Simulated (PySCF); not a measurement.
## NMR shielding calculation, with input and output: C3H7NO

The run: NMR shielding calculation of C3H7NO, SMILES CN(C)C=O. Method and program: GIAO PBE/pcSseg-2 NMR shielding, non-relativistic, gas phase (PySCF 2.14.0).

The geometry comes from this level: PBE0-D3(BJ)/def2-SVP. Figures and captions count atoms from 1; the log counts them from 0 in places.

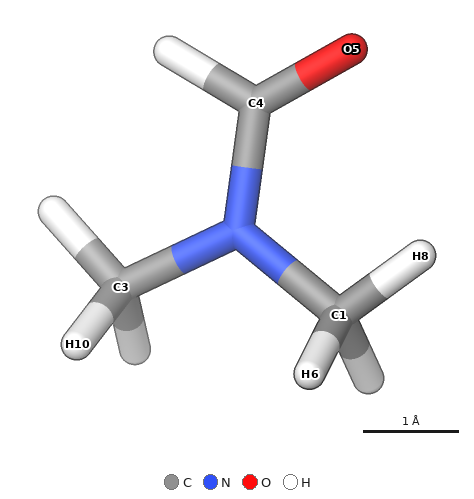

The structure (stick view, seen at a tilt; atoms are numbered from 1 in the order of the input).

**Summary**

```tsv
quantity	value
outcome	converged
total energy	−248.310645 hartree
HOMO	−5.90 eV
LUMO	−0.56 eV
dipole moment	3.89 D
isotropic shielding, C	17.7 to 148.9 ppm
isotropic shielding, N	127.5 ppm
isotropic shielding, O	−76.8 ppm
isotropic shielding, H	23.0 to 29.2 ppm
hardware	4 threads of Arm Neoverse V1, 24 GiB of memory available, shared host
wall time	40 s (CPU time 96 s)
peak memory	1.8 GiB
```

**Input**
```
{"job": {"kind": "nmr", "xc": "PBE", "basis": "pcSseg-2", "pop": false}, "charge": 0, "multiplicity": 1}
C     -0.678138    -1.259703    -0.493680
N      0.299436    -0.312303    -0.026358
C      1.657763    -0.752049     0.122083
C     -0.076633     0.962478     0.264290
O     -1.197529     1.406515     0.170509
H     -0.412807    -1.642348    -1.494275
H     -0.759239    -2.119067     0.194038
H     -1.646991    -0.746727    -0.547188
H      1.737287    -1.580201     0.848328
H      2.076964    -1.102278    -0.837668
H      2.278398     0.080498     0.483915
H      0.790100     1.577296     0.610848
```

The first line tells a small driver script what to run in PySCF; the rest is the geometry in Å.

**Log**
```
coarse grid: 9752 points
cycle   1  E = -248.1332709550  dE =  5.540e-01  |g| = 9.305e-01  |ddm| = 2.218e+00
cycle   2  E = -245.9716627665  dE =  2.162e+00  |g| = 2.941e+00  |ddm| = 9.961e+00
cycle   3  E = -248.2662247309  dE = -2.295e+00  |g| = 3.953e-01  |ddm| = 9.879e+00
cycle   4  E = -248.2865762108  dE = -2.035e-02  |g| = 2.974e-01  |ddm| = 4.547e-01
cycle   5  E = -248.3057637167  dE = -1.919e-02  |g| = 9.752e-02  |ddm| = 2.083e-01
cycle   6  E = -248.3075448759  dE = -1.781e-03  |g| = 2.779e-02  |ddm| = 6.074e-02
cycle   7  E = -248.3077070206  dE = -1.621e-04  |g| = 4.301e-03  |ddm| = 1.662e-02
cycle   8  E = -248.3077108772  dE = -3.857e-06  |g| = 1.303e-03  |ddm| = 4.506e-03
final grid: 93432 points
cycle   9  E = -248.3105804698  dE = -8.761e-05  |g| = 1.758e-02  |ddm| = 5.314e-02
cycle  10  E = -248.3101570730  dE =  4.234e-04  |g| = 4.900e-02  |ddm| = 3.619e-02
cycle  11  E = -248.3106324461  dE = -4.754e-04  |g| = 7.559e-03  |ddm| = 3.064e-02
cycle  12  E = -248.3106450253  dE = -1.258e-05  |g| = 6.031e-04  |ddm| = 5.551e-03
cycle  13  E = -248.3106450964  dE = -7.102e-08  |g| = 2.519e-04  |ddm| = 5.220e-04
cycle  14  E = -248.3106451079  dE = -1.149e-08  |g| = 7.798e-05  |ddm| = 1.831e-04
cycle  15  E = -248.3106451092  dE = -1.337e-09  |g| = 1.653e-05  |ddm| = 4.804e-05
cycle  16  E = -248.3106451092  dE = -5.684e-11  |g| = 5.158e-06  |ddm| = 1.239e-05
```

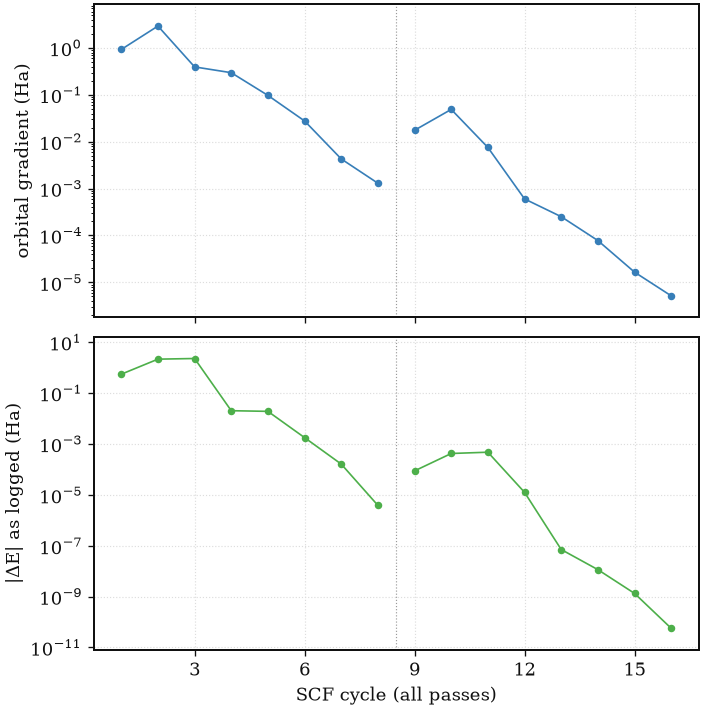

Convergence of the self-consistent field: orbital gradient and size of the energy change against the SCF cycle. The dotted line marks the change from a coarse to the final integration grid. The first 8 cycles use a coarse grid, the final grid takes over at cycle 9, and the field converges after 16 cycles in all.

```
converged SCF energy = -248.3106451092

GIAO shielding tensors (ppm)
atom      isotropic    diamagn.    paramagn.     s11        s22        s33       span
  0 C      148.911     242.478     -93.567    118.321    148.917    179.495     61.174
  1 N      127.509     323.687    -196.178      4.331    165.996    212.201    207.870
  2 C      141.960     240.792     -98.832    119.526    125.710    180.646     61.120
  3 C       17.702     250.509    -232.807    -70.416     61.067     62.454    132.870
  4 O      -76.804     397.203    -474.007   -350.000   -179.509    299.099    649.099
  5 H       29.194      29.454      -0.260     24.849     27.171     35.563     10.715
  6 H       29.192      29.444      -0.252     24.845     27.153     35.578     10.733
  7 H       26.521      29.707      -3.186     22.321     26.900     30.342      8.021
  8 H       28.572      28.729      -0.158     24.721     26.482     34.512      9.791
  9 H       28.572      28.736      -0.164     24.725     26.481     34.510      9.784
 10 H       27.887      29.662      -1.775     25.024     26.695     31.941      6.917
 11 H       23.008      30.475      -7.467     19.547     24.490     24.988      5.441
```

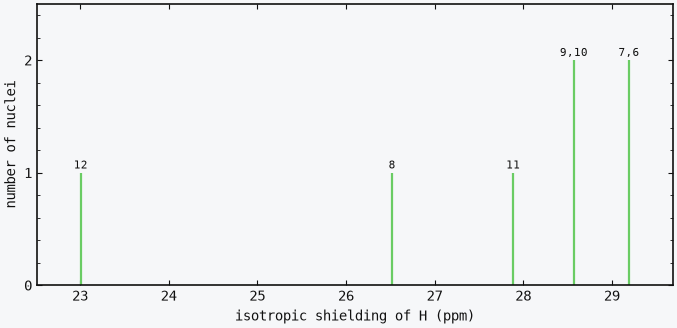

Isotropic shieldings of the hydrogen nuclei in this fixed geometry, labelled by atom number; shielding grows to the right, so chemical shift grows to the left. The least shielded is H12 (23.0 ppm), the most shielded H6 (29.2 ppm).
